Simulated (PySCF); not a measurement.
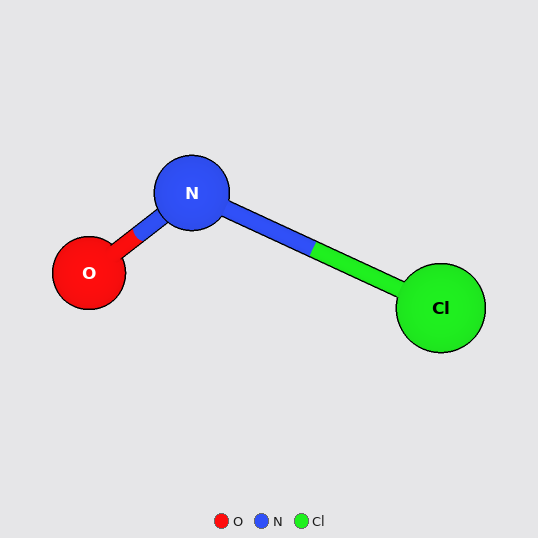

A ball-and-stick model of a molecule. Every bond is drawn as one stick, whatever its order.

Computed geometry: PBE0-D3(BJ)/def2-SVP optimisation. No frequency run is at hand to confirm it as a minimum.

**Count the atoms of each element.**

NClO, 3 atoms: 1 nitrogen, 1 chlorine and 1 oxygen.

**How many bonds of each kind are drawn?**

1 N–O, 1 Cl–N.

**Which point group does it belong to?**

Cs.

**What is its SMILES?**

O=NCl

The parts below concern this one geometry. Atoms keep their numbers from picture to picture.

## Geometry

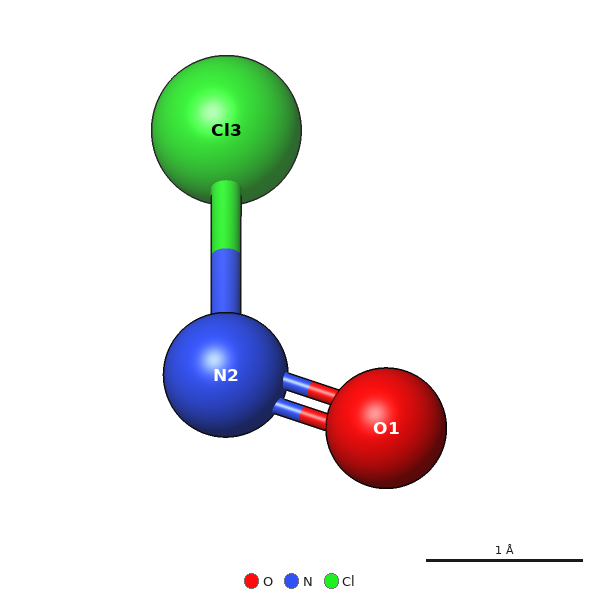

Numbered structure. No frequency run is at hand to confirm it as a minimum.

Estimate the angles O1–N2–Cl3.

```json
{"angle": "O1–N2–Cl3", "degrees": "114.0"}
```

## Quadrupole coupling

No frequency run is at hand to confirm it as a minimum. Electric field gradients from the ground-state density, B3LYP/6-31G* (PySCF 2.14.0), non-relativistic apart from any core potentials.

Give the largest field-gradient component, the quadrupole coupling constant and the asymmetry for 17O at O1 (Q = −25.6 mb), 14N at N2 (Q = 20.44 mb), 35Cl at Cl3 (Q = −81.7 mb).

| atom | V_zz (a.u.) | e²qQ/h (MHz) | η |
| --- | --- | --- | --- |
| O1 | −1.579 | 9.50 | 0.38 |
| N2 | −1.028 | −4.94 | 0.44 |
| Cl3 | 2.661 | −51.1 | 0.43 |

## Excitation

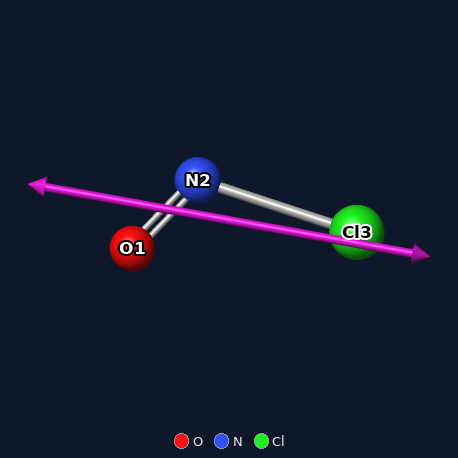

The double arrow shows the direction of the transition dipole to excited singlet state 6 (its length means nothing). No frequency run is at hand to confirm it as a minimum. Method: TDDFT PBE0/def2-SVPD, vertical, gas phase, core orbitals frozen in the response (PySCF 2.14.0).

**How is the transition polarised?**

In the molecular plane, nearly parallel to the N2–Cl3 bond.

**Give its energy, strength and character.**

6.75 eV (184 nm), oscillator strength 0.49, mainly HOMO → LUMO+1 (weight 0.60); transition dipole 4.38 D.

## Levels of theory compared

No frequency run is at hand to confirm it as a minimum. Program: PySCF 2.14.0.

Tabulate HOMO–LUMO gap (eV) at these levels: B3LYP/6-31G*; B3LYP/cc-pVTZ; B3LYP/def2-SVPD; BHandHLYP/def2-SVPD; CAM-B3LYP/def2-SVPD; HF/def2-SVPD; LC-wPBE/def2-SVPD; LDA/def2-SVPD; PBE/def2-SVPD; PBE0/6-31G*; PBE0/def2-SVPD; ωB97X-D/def2-SVPD.

```
              level  HOMO–LUMO gap (eV)
       B3LYP/6-31G*                4.41
      B3LYP/cc-pVTZ                4.41
    B3LYP/def2-SVPD                4.37
BHandHLYP/def2-SVPD                7.44
CAM-B3LYP/def2-SVPD                7.44
       HF/def2-SVPD               12.75
  LC-wPBE/def2-SVPD                9.97
      LDA/def2-SVPD                2.35
      PBE/def2-SVPD                2.45
        PBE0/6-31G*                4.93
     PBE0/def2-SVPD                4.89
  ωB97X-D/def2-SVPD                8.60
```

Cost: 13 timed runs behind this (inputs of 3 atoms) took 0.82 to 13 s of wall time each (median 6.7 s), on one thread of Arm Neoverse V2. Among them: B3LYP/6-31G* indirect spin-spin coupling, 0.82 s; TDDFT HF/def2-SVPD, 1.6 s; TDDFT LDA/def2-SVPD, 5.4 s; TDDFT BHandHLYP/def2-SVPD, 7.4 s; TDDFT B3LYP/def2-SVPD, 8.1 s; TDDFT LC-wPBE/def2-SVPD, 13 s. The times give a sense of scale, and aren't a controlled comparison. The hosts were shared, so the times are rough.
